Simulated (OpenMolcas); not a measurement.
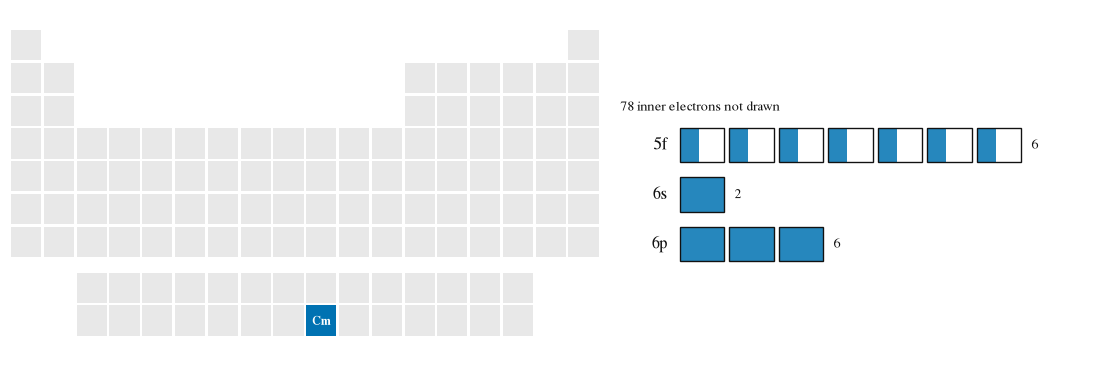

Left, the place of curium in the periodic table; right, the outer shells of the leading configuration of the lowest level: a box for each of the 2l + 1 orbitals, shaded by the share of the shell that is filled, with the electron count at the right.

**Multiconfigurational calculation: Cm⁴⁺ complex (part 1 of 2)**

Cm⁴⁺ with 6 ligands (Cl; octahedron, 2.68 Å), neutralised by 6 outer point charges of +0.33 e, whose field is part of the energies. Computed at this level: state-averaged CASSCF, active space 6 electrons in the shell 5f, basis ANO-RCC-VDZP on the metal and ANO-RCC-VDZP on the ligands, DKH2 scalar Hamiltonian, spin-orbit coupling by RASSI with atomic mean-field integrals (OpenMolcas).

Results in brief:

```tsv
quantity	value
outcome	converged
energy of the lowest spin-free term	−33957.53922 hartree
energy of the lowest spin-orbit level	−33957.60654 hartree
largest spread among components of a term	0.0 cm⁻¹
hardware	1 thread of Arm Neoverse V2, 24 GiB of memory available, shared host
wall time	2.7 min
peak memory	1 GiB
```

Remarks:

Without dynamic correlation the splittings between terms come out too large, often by 20 to 50 %. Limits: high states of lower spin cut, order of 5f levels may be wrong; covalent bonds, ligand orbitals missing from the active space; distances are set from ionic radii, not optimised; spin-free states above about 39,000 cm⁻¹ are left out of the spin-orbit step.

The input:
```
&GATEWAY
Coord
7

Cm 0.0 0.0 0.0
Cl 2.680000 0.000000 0.000000
Cl 0.000000 2.680000 0.000000
Cl -2.680000 0.000000 0.000000
Cl 0.000000 -2.680000 0.000000
Cl 0.000000 0.000000 2.680000
Cl 0.000000 0.000000 -2.680000
Basis=Cm.ANO-RCC-VDZP,Cl.ANO-RCC-VDZP
Group=XYZ
NoMove
AngMom=0.0 0.0 0.0
AMFI
RICD
XField
3 Angstrom 0
5.880000 0.000000 0.000000 0.333333
0.000000 5.880000 0.000000 0.333333
0.000000 0.000000 5.880000 0.333333
&SEWARD
&RASSCF
FileOrb=start.orb
Symmetry=1
Spin=7
nActEl=6 0 0
Inactive=48 49
Ras2=0 7
CIRoot=7 7 1
SDav=7
CIMx=300
Iter=150 100
PrWF=0.3
OrbListing=Nothing
MaxOrb=0
LevShft=1.0
>>> COPY $Project.JobIph JOB001
&RASSCF
FileOrb=start.orb
Symmetry=1
Spin=5
nActEl=6 0 0
Inactive=48 49
Ras2=0 7
CIRoot=140 140 1
SDav=140
CIMx=300
Iter=150 100
PrWF=0.3
OrbListing=Nothing
MaxOrb=0
CIOnly
LevShft=1.0
>>> COPY $Project.JobIph JOB002
&RASSCF
FileOrb=start.orb
Symmetry=1
Spin=3
nActEl=6 0 0
Inactive=48 49
Ras2=0 7
CIRoot=162 162 1
SDav=588
CIMx=300
Iter=150 100
PrWF=0.3
OrbListing=Nothing
MaxOrb=0
CIOnly
LevShft=1.0
>>> COPY $Project.JobIph JOB003
&RASSCF
FileOrb=start.orb
Symmetry=1
Spin=1
nActEl=6 0 0
Inactive=48 49
Ras2=0 7
CIRoot=162 162 1
SDav=490
CIMx=300
Iter=150 100
PrWF=0.3
OrbListing=Nothing
MaxOrb=0
CIOnly
LevShft=1.0
>>> COPY $Project.JobIph JOB004
&RASSI
NrOfJobIphs=3 7 88 73
1 2 3 4 5 6 7
1 2 3 4 5 6 7 8 9 10 11 12 13 14 15 16 17 18 19 20 21 22 23 24 25 26 27
28 29 30 31 32 33 34 35 36 37 38 39 40 41 42 43 44 45 46 47 48 49 50 51
52 53 54 55 56 57 58 59 60 61 62 63 64 65 66 67 68 69 70 71 72 73 74 75
76 77 78 79 80 81 82 83 84 85 86 87 88
1 2 3 4 5 6 7 8 9 10 11 12 13 14 15 16 17 18 19 20 21 22 23 24 25 26 27
28 29 30 31 32 33 34 35 36 37 38 39 40 41 42 43 44 45 46 47 48 49 50 51
52 53 54 55 56 57 58 59 60 61 62 63 64 65 66 67 68 69 70 71 72 73
IphNames
JOB001
JOB002
JOB003
EJob
SpinOrbit
DIPRint=1.0
SOCoupling=1000.0
Subsets=2
Property=9
'ANGMOM' 1 'ANGMOM' 2 'ANGMOM' 3 'MLTPL  1' 1 'MLTPL  1' 2 'MLTPL  1' 3
'AMFI' 1 'AMFI' 2 'AMFI' 3
SOProperty=3
'ANGMOM' 1 'ANGMOM' 2 'ANGMOM' 3
```

The file start.orb holds starting orbitals from an earlier step. A driver script formed the levels outside the program, from RASSI's spin-orbit matrix and the active-space energies, averaged over the components of each term or state.

Command:
```bash
OMP_NUM_THREADS=1 MOLCAS_MEM=2457 MOLCAS_PROJECT=a pymolcas a.inp > a.log  # once for each step of the input, in one work folder
```

Output (extracts):
```
--- SEWARD ---
Basis set label: CM.ANO-RCC...8S7P5D3F1G.

      Electronic valence basis set:
      ------------------
      Associated Effective Charge  96.000000 au
      Associated Actual Charge     96.000000 au
      Nuclear Model: Point charge

      Shell  nPrim  nBasis  Cartesian Spherical Contaminant
         s      26       8        X
         p      23       7        X
         d      17       5                 X
         f      13       3                 X
         g       5       1                 X
                  Relativistic Douglas-Kroll-Hess integrals:
                    - DKH order of Hamiltonian: 2
                    - DKH order of Properties : 0
                  Atomic mean-field integrals
--- RASSCF ---
Wave function specifications:
      -----------------------------

      Number of closed shell electrons         194
      Number of electrons in active shells       6
      Max number of holes in RAS1 space          0
      Max nr of electrons in RAS3 space          0
      Number of inactive orbitals               97
      Number of active orbitals                  7
      Number of secondary orbitals              88
      Spin quantum number                      3.0
      State symmetry                             1
Orbital specifications:
      -----------------------

      Symmetry species                           1   2
                                                ag  au
      Frozen orbitals                            0   0
      Inactive orbitals                         48  49
      Active orbitals                            0   7
      RAS1 orbitals                              0   0
      RAS2 orbitals                              0   7
      RAS3 orbitals                              0   0
      Secondary orbitals                        48  40
      Deleted orbitals                           0   0
      Number of basis functions                 96  96
      Number of CSFs                             7
      Number of root(s) required                 7
      Iter CI   SX   CI       RASSCF       Energy    max ROT     max BLB   max BLB  Level Ln srch  Step   QN
          iter iter root      energy       change     param      element    value   shift minimum  type update
 Nr of preliminary CI iterations:   1
      Total energies have been shifted. Add               -33000.00 au
        1   1    9    0  -956.70545983    0.00E+00  -6.19E-02   21  63 1  3.33E-01*  1.46   0.00    SX    NO
        2   1    9    0  -957.25824875   -5.53E-01* -5.87E-02   48  60 1  2.09E-01*  1.12   0.00    SX    NO
        3   1    9    0  -957.44371515   -1.85E-01* -4.04E-02   48  60 1  1.35E-01*  1.00   0.00    SX    NO
        4   1    9    0  -957.50374711   -6.00E-02*  2.43E-02   48  60 1  7.85E-02*  0.92   0.00    SX    NO
        5   1    8    0  -957.52360348   -1.99E-02* -2.49E-02   48  60 1  4.47E-02*  0.89   2.19    LS   YES
        6   1    9    0  -957.53203755   -8.43E-03* -6.98E-03   22  66 2 -1.17E-02*  0.85   1.16    QN   YES
        7   1    8    0  -957.53401307   -1.98E-03* -4.01E-03   27  64 2 -6.17E-03*  0.85   1.59    LS   YES
        8   1    8    0  -957.53432953   -3.16E-04*  1.44E-03   26  69 1  4.26E-03*  0.86   1.03    QN   YES
        9   1    8    0  -957.53454523   -2.16E-04* -1.07E-03   26  69 1  1.81E-03*  0.86   1.46    QN   YES
       10   1    7    0  -957.53460283   -5.76E-05* -4.87E-04   30  61 1 -8.03E-04*  0.86   1.21    QN   YES
       11   1    7    0  -957.53461087   -8.04E-06*  2.47E-04   30  61 1 -3.12E-04*  0.86   1.35    QN   YES
       12   1    6    0  -957.53461289   -2.01E-06* -9.03E-05   48  60 1 -1.68E-04*  0.86   1.28    QN   YES
       13   1    6    0  -957.53461330   -4.14E-07* -7.57E-05   48  60 1 -1.27E-04*  0.86   1.38    QN   YES
       14   1    5    0  -957.53461340   -1.00E-07*  3.54E-05   48  60 1 -4.95E-05   0.86   1.32    QN   YES
       15   1    5    0  -957.53461342   -2.21E-08*  1.67E-05   42  88 1 -1.68E-05   0.86   1.40    QN   YES
       16   1    5    0  -957.53461343   -6.51E-09   8.07E-06   42  60 1  8.16E-06   0.86   1.33    QN   YES
      Convergence after 16 iterations
       17   1    5    0  -957.53461343   -1.45E-09   8.07E-06   26  69 1  5.03E-06   0.86   1.33    QN   YES
      Natural orbitals and occupation numbers for root  1
      sym 2:   1.000000   1.000000   1.000000   1.000000   1.000000   1.000000   0.000000
      Natural orbitals and occupation numbers for root  2
      sym 2:   1.000000   1.000000   1.000000   0.000000   1.000000   1.000000   1.000000
      Natural orbitals and occupation numbers for root  3
      sym 2:  -0.000000   1.000000   1.000000   1.000000   1.000000   1.000000   1.000000
::    RASSCF root number  1 Total energy: -33957.53921562
::    RASSCF root number  2 Total energy: -33957.53921562
::    RASSCF root number  3 Total energy: -33957.53921562
::    RASSCF root number  4 Total energy: -33957.53167953
::    RASSCF root number  5 Total energy: -33957.53167953
::    RASSCF root number  6 Total energy: -33957.53167953
::    RASSCF root number  7 Total energy: -33957.52960857
--- RASSCF ---
Wave function specifications:
      -----------------------------

      Number of closed shell electrons         194
      Number of electrons in active shells       6
      Max number of holes in RAS1 space          0
      Max nr of electrons in RAS3 space          0
      Number of inactive orbitals               97
      Number of active orbitals                  7
      Number of secondary orbitals              88
      Spin quantum number                      2.0
      State symmetry                             1
Orbital specifications:
      -----------------------

      Symmetry species                           1   2
                                                ag  au
      Frozen orbitals                            0   0
      Inactive orbitals                         48  49
      Active orbitals                            0   7
      RAS1 orbitals                              0   0
      RAS2 orbitals                              0   7
      RAS3 orbitals                              0   0
      Secondary orbitals                        48  40
      Deleted orbitals                           0   0
      Number of basis functions                 96  96
      Number of CSFs                           140
      Number of root(s) required               140
      Iter CI   SX   CI       RASSCF       Energy    max ROT     max BLB   max BLB  Level Ln srch  Step   QN
          iter iter root      energy       change     param      element    value   shift minimum  type update
 Nr of preliminary CI iterations:   1
        1   1    0    0-33957.36353060    0.00E+00   0.00E+00   51  58 2 -1.30E-02*  0.00   0.00    SX    NO
      Natural orbitals and occupation numbers for root  1
      sym 2:   0.700148   0.867583   0.999590   0.822349   0.998683   0.907357   0.704291
      Natural orbitals and occupation numbers for root  2
      sym 2:   0.823373   0.865149   0.906269   0.702073   0.999980   0.999678   0.703478
      Natural orbitals and occupation numbers for root  3
      sym 2:   0.699934   0.868716   0.999373   0.704143   0.998362   0.907764   0.821708
::    RASSCF root number  1 Total energy: -33957.44854501
::    RASSCF root number  2 Total energy: -33957.44854501
::    RASSCF root number  3 Total energy: -33957.44854501
::    RASSCF root number  4 Total energy: -33957.44586904
::    RASSCF root number  5 Total energy: -33957.44586904
::    RASSCF root number  6 Total energy: -33957.44077070
::    RASSCF root number  7 Total energy: -33957.44077070
::    RASSCF root number  8 Total energy: -33957.44077070
::    RASSCF root number  9 Total energy: -33957.44019693
::    RASSCF root number 10 Total energy: -33957.44019693
::    RASSCF root number 11 Total energy: -33957.43921773
::    RASSCF root number 12 Total energy: -33957.43921773
::    RASSCF root number 13 Total energy: -33957.43921773
::    RASSCF root number 14 Total energy: -33957.43680045
::    RASSCF root number 15 Total energy: -33957.43680045
::    RASSCF root number 16 Total energy: -33957.43680045
::    RASSCF root number 17 Total energy: -33957.43326830
::    RASSCF root number 18 Total energy: -33957.43325611
::    RASSCF root number 19 Total energy: -33957.43325611
::    RASSCF root number 20 Total energy: -33957.43325611
::    RASSCF root number 21 Total energy: -33957.43312201
::    RASSCF root number 22 Total energy: -33957.43312201
::    RASSCF root number 23 Total energy: -33957.43038580
::    RASSCF root number 24 Total energy: -33957.43038580
::    RASSCF root number 25 Total energy: -33957.43035782
::    RASSCF root number 26 Total energy: -33957.43035782
::    RASSCF root number 27 Total energy: -33957.43035782
::    RASSCF root number 28 Total energy: -33957.43023145
::    RASSCF root number 29 Total energy: -33957.42712990
::    RASSCF root number 30 Total energy: -33957.42712990
--- RASSCF ---
Wave function specifications:
      -----------------------------

      Number of closed shell electrons         194
      Number of electrons in active shells       6
      Max number of holes in RAS1 space          0
      Max nr of electrons in RAS3 space          0
      Number of inactive orbitals               97
      Number of active orbitals                  7
      Number of secondary orbitals              88
      Spin quantum number                      1.0
      State symmetry                             1
Orbital specifications:
      -----------------------

      Symmetry species                           1   2
                                                ag  au
      Frozen orbitals                            0   0
      Inactive orbitals                         48  49
      Active orbitals                            0   7
      RAS1 orbitals                              0   0
      RAS2 orbitals                              0   7
      RAS3 orbitals                              0   0
      Secondary orbitals                        48  40
      Deleted orbitals                           0   0
      Number of basis functions                 96  96
      Number of CSFs                           588
      Number of root(s) required               162
      Iter CI   SX   CI       RASSCF       Energy    max ROT     max BLB   max BLB  Level Ln srch  Step   QN
          iter iter root      energy       change     param      element    value   shift minimum  type update
 Nr of preliminary CI iterations:   1
        1   1    0    0-33957.35514265    0.00E+00   0.00E+00   51  58 2 -1.69E-02*  0.00   0.00    SX    NO
      Natural orbitals and occupation numbers for root  1
      sym 2:   0.541338   0.455954   1.391696   0.573600   1.353932   1.278520   0.404960
      Natural orbitals and occupation numbers for root  2
      sym 2:   0.524055   0.373002   1.180400   0.423832   1.494587   1.347751   0.656373
      Natural orbitals and occupation numbers for root  3
      sym 2:   0.427975   0.370501   1.489804   0.515367   1.168034   1.364754   0.663564
::    RASSCF root number  1 Total energy: -33957.37531340
::    RASSCF root number  2 Total energy: -33957.37531340
::    RASSCF root number  3 Total energy: -33957.37531340
::    RASSCF root number  4 Total energy: -33957.37442634
::    RASSCF root number  5 Total energy: -33957.37442634
::    RASSCF root number  6 Total energy: -33957.37398457
::    RASSCF root number  7 Total energy: -33957.37398457
::    RASSCF root number  8 Total energy: -33957.37398457
::    RASSCF root number  9 Total energy: -33957.37390323
::    RASSCF root number 10 Total energy: -33957.37389894
::    RASSCF root number 11 Total energy: -33957.37389894
::    RASSCF root number 12 Total energy: -33957.37389894
::    RASSCF root number 13 Total energy: -33957.37361445
::    RASSCF root number 14 Total energy: -33957.37361445
::    RASSCF root number 15 Total energy: -33957.37361445
::    RASSCF root number 16 Total energy: -33957.37347784
::    RASSCF root number 17 Total energy: -33957.37347784
::    RASSCF root number 18 Total energy: -33957.37347784
::    RASSCF root number 19 Total energy: -33957.37298835
::    RASSCF root number 20 Total energy: -33957.37298835
::    RASSCF root number 21 Total energy: -33957.37298835
::    RASSCF root number 22 Total energy: -33957.37168423
::    RASSCF root number 23 Total energy: -33957.37168423
::    RASSCF root number 24 Total energy: -33957.37124029
::    RASSCF root number 25 Total energy: -33957.37124029
::    RASSCF root number 26 Total energy: -33957.37124029
::    RASSCF root number 27 Total energy: -33957.37029551
::    RASSCF root number 28 Total energy: -33957.36937305
::    RASSCF root number 29 Total energy: -33957.36937305
::    RASSCF root number 30 Total energy: -33957.36937305
--- RASSCF ---
Wave function specifications:
      -----------------------------

      Number of closed shell electrons         194
      Number of electrons in active shells       6
      Max number of holes in RAS1 space          0
      Max nr of electrons in RAS3 space          0
      Number of inactive orbitals               97
      Number of active orbitals                  7
      Number of secondary orbitals              88
      Spin quantum number                      0.0
      State symmetry                             1
Orbital specifications:
      -----------------------

      Symmetry species                           1   2
                                                ag  au
      Frozen orbitals                            0   0
      Inactive orbitals                         48  49
      Active orbitals                            0   7
      RAS1 orbitals                              0   0
      RAS2 orbitals                              0   7
      RAS3 orbitals                              0   0
      Secondary orbitals                        48  40
      Deleted orbitals                           0   0
      Number of basis functions                 96  96
      Number of CSFs                           490
      Number of root(s) required               162
      Iter CI   SX   CI       RASSCF       Energy    max ROT     max BLB   max BLB  Level Ln srch  Step   QN
          iter iter root      energy       change     param      element    value   shift minimum  type update
 Nr of preliminary CI iterations:   1
        1   1    0    0-33957.31419233    0.00E+00   0.00E+00   51  58 2 -1.96E-02*  0.00   0.00    SX    NO
      Natural orbitals and occupation numbers for root  1
      sym 2:   0.370345   0.426880   1.487362   0.370345   1.487362   1.487362   0.370345
      Natural orbitals and occupation numbers for root  2
      sym 2:   0.668384   0.656081   1.317691   0.669487   1.319941   1.325440   0.042976
      Natural orbitals and occupation numbers for root  3
      sym 2:   0.043074   0.654530   1.327627   0.668320   1.315464   1.319982   0.671003
::    RASSCF root number  1 Total energy: -33957.34511551
::    RASSCF root number  2 Total energy: -33957.34437917
::    RASSCF root number  3 Total energy: -33957.34437917
::    RASSCF root number  4 Total energy: -33957.34437917
::    RASSCF root number  5 Total energy: -33957.34383819
::    RASSCF root number  6 Total energy: -33957.34383819
::    RASSCF root number  7 Total energy: -33957.34143295
::    RASSCF root number  8 Total energy: -33957.34133967
::    RASSCF root number  9 Total energy: -33957.34133967
::    RASSCF root number 10 Total energy: -33957.34133967
::    RASSCF root number 11 Total energy: -33957.34080610
::    RASSCF root number 12 Total energy: -33957.34080610
::    RASSCF root number 13 Total energy: -33957.34080610
::    RASSCF root number 14 Total energy: -33957.34067774
::    RASSCF root number 15 Total energy: -33957.33846764
::    RASSCF root number 16 Total energy: -33957.33846764
::    RASSCF root number 17 Total energy: -33957.33846764
::    RASSCF root number 18 Total energy: -33957.33806290
::    RASSCF root number 19 Total energy: -33957.33769091
::    RASSCF root number 20 Total energy: -33957.33769091
::    RASSCF root number 21 Total energy: -33957.33769091
::    RASSCF root number 22 Total energy: -33957.33752575
::    RASSCF root number 23 Total energy: -33957.33752575
::    RASSCF root number 24 Total energy: -33957.33752575
::    RASSCF root number 25 Total energy: -33957.33723518
::    RASSCF root number 26 Total energy: -33957.33723518
::    RASSCF root number 27 Total energy: -33957.33691130
::    RASSCF root number 28 Total energy: -33957.33680931
::    RASSCF root number 29 Total energy: -33957.33680931
::    RASSCF root number 30 Total energy: -33957.33680931
```

(Continued in part 2.)
